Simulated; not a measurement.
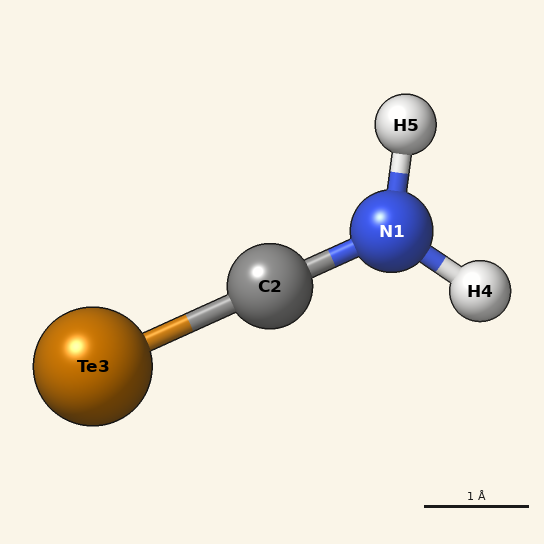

The species has charge +1 and is a spin singlet. Computed geometry: PBE-D4/def2-SVP optimisation. No frequency run is at hand to confirm it as a minimum.

Give the bond lengths.

```json
{"bond": "N1–C2", "length (Å)": "1.288"}
{"bond": "N1–H4", "length (Å)": "1.034"}
{"bond": "N1–H5", "length (Å)": "1.034"}
{"bond": "C2–Te3", "length (Å)": "1.876"}
```

Timing: the calculation behind this (5 atoms in its input) took 8 s of wall time on 2 threads of Intel Xeon. The host was shared with other jobs. The program was a development build.
